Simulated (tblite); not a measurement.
```xyz
19
charge 0, multiplicity 2
C     2.2866   -0.7918   -1.4117
C     1.9275   -0.2086   -0.1284
C     0.9873    0.3407    0.5590
C    -0.4417    0.6298    0.0368
C    -0.7418    2.1145    0.1902
C    -1.3479   -0.2304    0.8878
C    -1.5109   -1.6448    0.3874
O    -1.8557    0.1683    1.9085
H     1.6394   -1.6374   -1.6587
H     3.3162   -1.1563   -1.3909
H     2.2164   -0.0423   -2.2034
H     1.1274    0.6705    1.5796
H    -0.4943    0.3233   -1.0100
H    -1.7127    2.3447   -0.2443
H    -0.7674    2.3784    1.2446
H     0.0176    2.7104   -0.3108
H    -2.0997   -1.6384   -0.5284
H    -0.5353   -2.0712    0.1657
H    -2.0207   -2.2504    1.1319
```

Describe the molecule in this file.

Formula C7H11O. As SMILES it reads `C/[C]=C\[C@H](C)C(C)=O`. It has no ring. Among its groups: ketone. The point group is C1. It is an open-shell species. Coordination: 4 C tetrahedral; 1 C bent; 2 C trigonal planar.

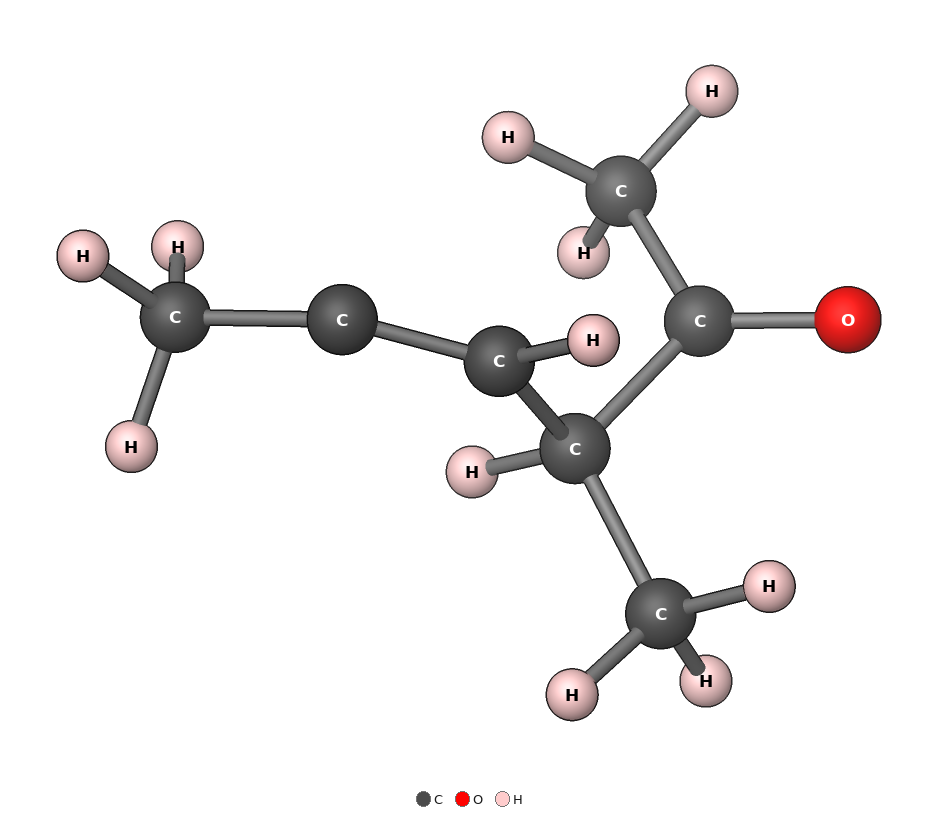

Source: calculation with tblite.

Run time: the GFN2-xTB harmonic vibrations run behind this (19 atoms in its input) took 0.5 s on one thread of Arm Neoverse V2, with a peak memory of 0.18 GiB. The host was shared, so the time is rough.
